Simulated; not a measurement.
# Core levels in a random alloy: Mg7Zr (Zr on 12 % of the Mg sites, one arrangement), part 2 of 4

Wanted: how composition and neighbours shift and broaden the core lines of Mg7Zr (Zr on 12 % of the Mg sites, one arrangement).

DFT, r2SCAN, plane-wave PAW, default files, scalar-relativistic.

So far: The starting structure; Relaxation.

**3. Valence states**

The base run gives the projected DOS, from which the spectra are built.

File input.yaml:

```yaml
crystal:
  lattice:
    - [-4.7890704451, 2.7649711107, 5.1944149656]
    - [-4.7890704451, 2.7649711107, -5.1944149656]
    - [-3.1927136301, -5.5299422213, 5.1944149656]
  atoms:
    - { symbol: Mg, position: [0.8784391391, 0.6284391391, 0.75] }
    - { symbol: Mg, position: [0.3784391391, 0.1284391391, 0.75] }
    - { symbol: Mg, position: [0.2514687145, 0.7514756666, 0.5000069521] }
    - { symbol: Mg, position: [0.7514687145, 0.2514756666, 0.5000069521] }
    - { symbol: Mg, position: [0.6166578571, 0.8666578571, 0.25] }
    - { symbol: Mg, position: [0.1166578571, 0.3666578571, 0.25] }
    - { symbol: Mg, position: [0.5014756666, 0.5014687145, -6.9521e-06] }
    - { symbol: Mg, position: [0.0014756666, 0.0014687145, -6.9521e-06] }
    - { symbol: Mg, position: [0.3323197111, 0.3369362729, 0.5046165617] }
    - { symbol: Mg, position: [0.8323197111, 0.8369362729, 0.5046165617] }
    - { symbol: Mg, position: [0.7051038329, 0.4551038329, 0.25] }
    - { symbol: Mg, position: [0.2051038329, 0.9551038329, 0.25] }
    - { symbol: Mg, position: [0.0869362729, 0.5823197111, -0.0046165617] }
    - { symbol: Mg, position: [0.5869362729, 0.0823197111, -0.0046165617] }
    - { symbol: Zr, position: [0.9609321391, 0.2109321391, 0.75] }
    - { symbol: Zr, position: [0.4609321391, 0.7109321391, 0.75] }
kpoints:
  mp_grid: { grid: [4, 4, 4] }
scf:
  occupations: { method: fermi_dirac, width: 0.08 }
  n_extra_bands: 19
hamiltonian:
  xc: r2scan
  pseudopotentials: { kind: paw }
output:
  forces: true
  stress: true
  dos:
    projected: true
    de: 0.05
    e_range: [-30, 12]
    method: { smearing: { sigma: 0.1, scheme: gaussian } }
```

Run with:

```bash
$ dft run input.yaml --threads 4 --pin off --max-ram 14336MiB --backend cpu --events-out ev --progress --plain --runs-dir out
```

Numbers of over 12 decimals in the logs are rounded to 6 here.

What it wrote:

```text
[...]
Crystal: 16 atoms, lattice volume = 366.840 Å³
Basis set: ecut = 500 eV, 9277 PW (Γ), exchange–correlation on 240×240×256 points (64 copies of the dense FFT grid, shifted against one another)
Bands: 101, of which v1, the nominal top of the filled ones, is band 82 counted from 1 (81 counted from 0)
Symmetry: 8 space group operations
[...]
k-points: 18 of 64 (time reversal used)
[...]
SCF iter   1: F=—  HF=-35358.603435 eV  |F-HF|=—  |Δ(HF+E_count)|=         —  Δρ=9.19e-3  dr2=6.01e-1  dr2_τ=1.28e-2  ethr=1.77e-3  ⟨swp⟩=6.6  Hψ=6842  notcnv=0  defer=18
[...]
SCF iter   7: F=-35358.646501 eV  HF=-35358.646501 eV  |F-HF|=3.97e-8  |Δ(HF+E_count)|=   1.79e-7  Δρ=3.80e-6  dr2=9.29e-8  dr2_τ=1.94e-9  ethr=6.10e-11  ⟨swp⟩=11.4  Hψ=8828  notcnv=0
SCF 1 converged in 7 iterations: F = -35358.646501 eV  dr2 = 9.29e-8
[...]
SCF converged after 7 iterations
Free energy (F): -35358.646501 eV
[...]
Internal energy: -35358.451807 eV  (E = F + TS)
E sigma→0 (E₀):  -35358.549154 eV
Entropy (-TS):   -0.194695 eV (-12.168 meV/atom)
Fermi energy:    6.605221 eV
[...]
--- Forces (eV/Å), atoms counted from 1 ---
  atom   1  Mg    -0.01283543     0.00741054     0.00000000
  atom   2  Mg    -0.01283543     0.00741054     0.00000000
  atom   3  Mg     0.01345839    -0.00170031    -0.00000000
  atom   4  Mg     0.01345839    -0.00170031    -0.00000000
  atom   5  Mg    -0.00284022     0.00163980     0.00000000
  atom   6  Mg    -0.00284022     0.00163980     0.00000000
  atom   7  Mg     0.00820170    -0.01080516     0.00000000
  atom   8  Mg     0.00820170    -0.01080516     0.00000000
  atom   9  Mg    -0.00575651     0.01583636     0.00000000
  atom  10  Mg    -0.00575651     0.01583636     0.00000000
  atom  11  Mg    -0.00384974     0.00222265     0.00000000
  atom  12  Mg    -0.00384974     0.00222265     0.00000000
  atom  13  Mg    -0.01659295    -0.00293289    -0.00000000
  atom  14  Mg    -0.01659295    -0.00293289    -0.00000000
  atom  15  Zr     0.02021389    -0.01167049    -0.00000000
  atom  16  Zr     0.02021389    -0.01167049    -0.00000000
  max |Σ_I F_I| component: 1.73e-6 eV/Å
--- Stress (GPa, compression-positive) ---
       -0.172372       0.268178       0.000000
        0.268178       0.137293      -0.000000
       -0.000000      -0.000000      -2.618027
  P = ⅓ Tr σ = -0.8844 GPa (-8.844 kbar)
--- Band table (eV; the first three rows and the last of 18) ---
  k-point 0: bands = [... 78 lower, 5.3467, 6.0938, 6.4368, 6.7725, 6.9898, 7.0243, 7.3552, 7.4970, ... 15 higher]
  k-point 1: bands = [... 78 lower, 5.7834, 5.9727, 6.3039, 6.4422, 6.8084, 6.8586, 6.8848, 6.8965, ... 15 higher]
  k-point 2: bands = [... 78 lower, 5.7080, 5.7101, 5.8537, 6.0269, 6.1778, 6.3201, 6.3462, 6.5816, ... 15 higher]
  k-point 17: bands = [... 78 lower, 5.8563, 5.9410, 6.3983, 6.4142, 6.8116, 6.8486, 7.0237, 7.3555, ... 15 higher]
```

Wall time 73 s (4 threads of AMD EPYC (Zen 3), shared host); peak memory 2.2 GiB; 4.5 min of CPU time.

Numbers from this step:

```
pressure                                       : -0.8844 GPa
zero of energy                                 : Fermi level
share of occupied states in no projected shell : 0.1522 of the occupied states in the window
DOS at the Fermi level                         : 7.534 states/eV/cell
```

The DOS has structure finer than the step of the table below, so its rows give means over 2.5 eV, whole bins alone (the curve runs from -30.0 to 3.52 eV). Peaks (eV: height): total -28.27: 52.1, 1.02: 12.6, 3.33: 11.7; Mg 3s -4.67: 4.25, -4.17: 4.76, -3.48: 4.47, -2.67: 5.34; Zr 4d -0.78: 4.31, -0.28: 5.35, 0.23: 6.92, 0.72: 6.15; Mg 3p* -0.28: 4.01, 1.02: 4.87, 3.02: 5.80, 3.33: 6.31; Zr 5s -3.58: 0.603, -2.17: 0.640, -1.38: 0.963, -0.88: 0.645.

* holds the states left over by the projection beside any projected weight of its own, shared among the starred shells. The DOS by E, zero at the Fermi level; means over each step; values in states/eV/cell:

```
E (eV)  total   Mg 3s   Zr 4d  Mg 3p*   Zr 5s   Zr 5p*  Zr 4p
 -27.5   4.80  0.0218  4.4e-5  3.3e-5  2.6e-5        0   4.78
 -25.0      0       0       0       0       0        0      0
 -22.5      0       0       0       0       0        0      0
 -20.0      0       0       0       0       0        0      0
 -17.5      0       0       0       0       0        0      0
 -15.0      0       0       0       0       0        0      0
 -12.5      0       0       0       0       0        0      0
 -10.0      0       0       0       0       0        0      0
  -7.5  0.490   0.423  8.1e-4  8.6e-4  0.0642  0.00102      0
  -5.0   3.35    2.83   0.114  0.0673   0.321   0.0202      0
  -2.5   6.10    3.28    1.16    1.02   0.477    0.153      0
   0.0   9.86    1.40    4.44    3.23   0.324    0.463      0
```

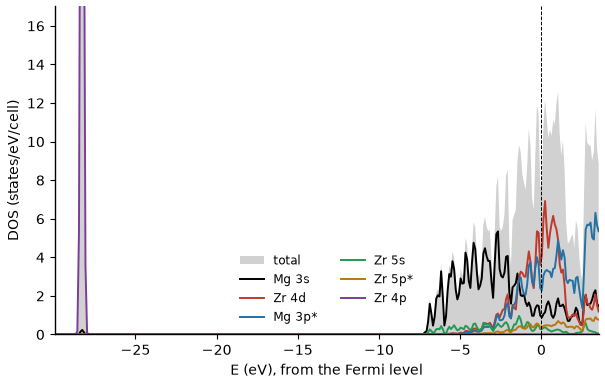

DOS against E. The peaks of deep states run off the scale.

Simulated valence spectra by photon energy, shown to 13 eV, since a deeper line would dwarf them at some energies; the 100 % can be that line's tail at the edge; this run's widths, added to any smearing of the DOS itself: Gaussian 0.45 eV, Lorentzian 0.05 eV. The intensity by binding energy, zero at the Fermi level; values in % of the maximum within 13 eV:

```
binding energy (eV)  21.2 eV   60 eV  250 eV  1486.7 eV  5414.7 eV
                  0     57.7    55.1    57.0       57.0       49.2
                  2     41.0    69.9    52.5       60.0       77.9
                  4     9.54    49.0    25.2       35.7       65.8
                  6     1.61    23.5    10.3       16.1       33.8
                  8   0.0518   0.233   0.126      0.189      0.356
                 10   0.0264  0.0883  0.0540     0.0873      0.162
                 12        -  0.0576  0.0367     0.0687      0.134
```

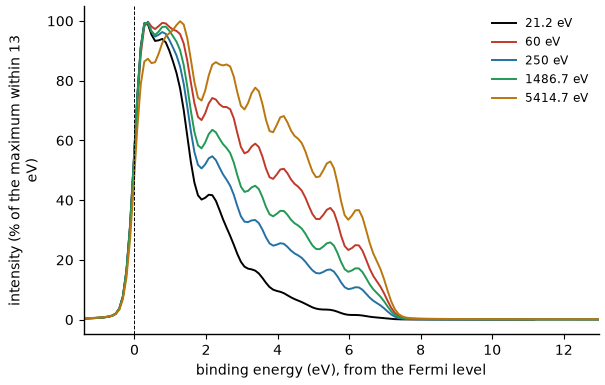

Intensity, plotted against binding energy.

Maxima picked by a test of local sharpness, so broad peaks and shoulders can be missing; peaks within 0.45 eV of a curve's cut are left out. Valence peaks, by row:

```
photon energy (eV)  binding energy (eV)  height (% of the maximum within 13 eV)  main shell  its share (%)
              21.2                  2.1                                   41.97       Zr 4d          94.64
              21.2                 0.75                                   94.01       Zr 4d          98.15
              21.2                  0.3                                     100       Zr 4d          98.44
                60                 28.3                                   894.7       Zr 4p          99.87
                60                  6.2                                   25.12       Mg 3s          92.75
                60                 5.45                                   37.48       Mg 3s          91.53
                60                 4.15                                   50.69       Mg 3s          84.78
                60                  3.4                                   58.92       Mg 3s             76
                60                  2.2                                   74.34       Mg 3s          52.12
                60                  0.8                                   99.49       Zr 4d          57.86
                60                 0.35                                     100       Zr 4d          61.24
               250                 28.3                                   569.8       Zr 4p          99.92
               250                  6.2                                   10.91       Mg 3s          89.29
               250                 5.45                                   16.86       Mg 3s          85.07
               250                  4.1                                   25.64       Mg 3s          69.53
               250                 3.35                                   33.43       Mg 3s          55.63
               250                 2.15                                   54.78       Zr 4d          64.45
               250                  0.8                                   96.35       Zr 4d          85.24
               250                  0.3                                     100       Zr 4d          87.71
              1487                 28.3                                    2020       Zr 4p          99.97
              1487                  6.2                                   17.31       Mg 3s          83.96
              1487                 5.45                                   25.94       Mg 3s          82.44
              1487                  4.1                                   36.58       Mg 3s          72.71
              1487                 3.35                                   44.85       Mg 3s          61.85
              1487                  2.2                                    63.6       Zr 4d          53.12
              1487                 0.85                                   98.28       Zr 4d          80.57
              1487                  0.3                                     100       Zr 4d          85.12
              5415                 28.3                                    4691       Zr 4p          99.97
              5415                 6.25                                   36.97       Mg 3s          71.38
              5415                 5.45                                   53.11       Mg 3s          73.29
              5415                 4.15                                    68.4       Mg 3s           71.3
              5415                  3.4                                   77.78       Mg 3s          65.33
              5415                  2.6                                   85.49       Mg 3s          60.21
              5415                 2.25                                   86.28       Mg 3s          51.74
              5415                  1.3                                     100       Zr 4d          40.78
              5415                 0.35                                   87.65       Zr 4d          61.89
```

The intensity has structure finer than the step of the table below, so its rows give means over 2 eV, whole bins alone (the curve runs from -30.0 to 1.43 eV). Peaks (eV: height): Mg L2,3 -5.5: 70.2, -4.7: 75.4, -4.2: 88.0, -3.5: 86.5, -2.8: 96.5, -2.2: 76.6, -1.5: 58.3; Zr L-beta2 -0.8: 100.0.

Shapes are the site's partial DOS without matrix elements, which overweights lines from ligand s bands. Intensity against emission energy less the core level's binding energy, zero at the Fermi level; means over each step; values in % of the unpolarised maximum:

```
emission energy less the core level's binding energy (eV)  Mg L2,3  Zr L-beta2
                                                      -28    0.556       0.144
                                                      -26   1.6e-4       0.167
                                                      -24   1.5e-4       0.198
                                                      -22   1.8e-4       0.239
                                                      -20   2.3e-4       0.293
                                                      -18   3.0e-4       0.369
                                                      -16   4.1e-4       0.478
                                                      -14   5.9e-4       0.646
                                                      -12   9.6e-4       0.923
                                                      -10  0.00189        1.43
                                                       -8    0.760        2.60
                                                       -6     40.4        6.75
                                                       -4     69.4        23.4
                                                       -2     61.2        69.4
                                                        0     13.7        69.0
```

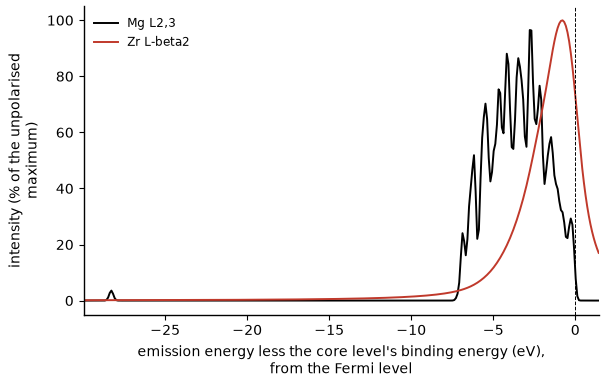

Intensity, plotted against emission energy less the core level's binding energy.

Table of broadened DOS, unweighted empty DOS by E, zero at the Fermi level; read off at these points:

```
E (eV)  broadened DOS, unweighted empty DOS (states/eV/cell)
 -0.93                                                6.7e-5
 -0.72                                               0.00313
 -0.42                                                 0.219
 -0.23                                                  1.43
 -0.03                                                  4.67
  0.17                                                  8.51
  0.47                                                  10.7
  0.68                                                  10.9
  0.88                                                  11.1
  1.18                                                  10.1
  1.38                                                  8.35
  1.57                                                  6.45
  1.88                                                  5.15
  2.08                                                  5.00
  2.27                                                  4.84
  2.48                                                  5.50
  2.77                                                  8.51
  2.98                                                  9.54
```

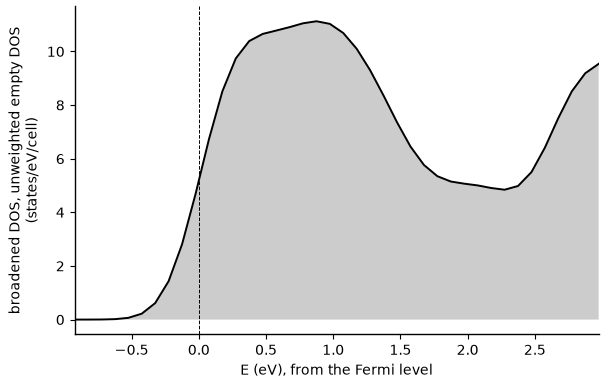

Broadened DOS, unweighted empty DOS, plotted against E.

The spectra weight each projected shell by its atomic cross section (Dirac–Hartree–Slater) and angular factor, for unpolarised light with the analyser at 54.7° from the beam. Broadening, on top of any smearing of the DOS itself: a Gaussian of 0.45 eV and a Lorentzian of 0.05 eV plus 0 times the binding energy (full widths), Fermi edge at 77 K. Curves are cut 10 eV under the photon energy, above any shell that the free atom's threshold puts out of reach, or at the lower edge of the window: 11.2 eV at 21.2 eV, 30 eV at 60 eV, 30 eV at 250 eV, 30 eV at 1486.7 eV and 30 eV at 5414.7 eV. A star in tables and legends marks shells that hold the states left over by the projection (15.2 % of the filled ones), a stand-in for orbitals that the files don't project on. Dipole terms alone, which is rough above 3 keV; no background, satellites or final-state effects.

How the area divides among the shells (%):

```
 shell  21.2 eV  60 eV  250 eV  1486.7 eV  5414.7 eV
 Mg 3s      4.9   23.4    14.5        9.0        7.7
Mg 3p*      0.5    5.0     1.7        0.2        0.1
 Zr 5s      0.2    1.7     1.4        1.6        3.2
 Zr 4p      0.0   55.7    52.5       77.0       85.1
 Zr 4d     94.1   14.1    29.8       11.9        3.6
```

Cross sections used, in Mb an electron:

```
 shell  21.2 eV  60 eV  250 eV  1486.7 eV  5414.7 eV
 Mg 3s     0.12  0.058  0.0069     1.8e-4     6.3e-6
Mg 3p*    0.039  0.035  0.0023     1.3e-5     1.3e-7
 Zr 5s    0.033  0.028  0.0044     2.2e-4     1.8e-5
 Zr 4p        -   0.21   0.038     0.0024     1.1e-4
 Zr 4d      5.5  0.081   0.033     5.6e-4     6.9e-6
```

The largest force component on a free atom is 0.020 eV/Å, so the atoms are at rest for these settings too. At the Fermi level the DOS is 7.53 states/eV a cell.

[end of part 2 of 4]

[Logs are printed without paths, hosts, clocks, repeated set-up lines and the standing remarks that a program may print on its own settings, such as how far it seeks lower states.]

[Hosts, paths, dates, database ids (printed as entryN), source tags and the programs' standing remarks are cut or masked in the printed files.]

[Maps of the electrostatic potential energy from the program leave out the sawtooth potential of an applied field or a dipole correction, so their vacuum need not be flat; work functions include it.]
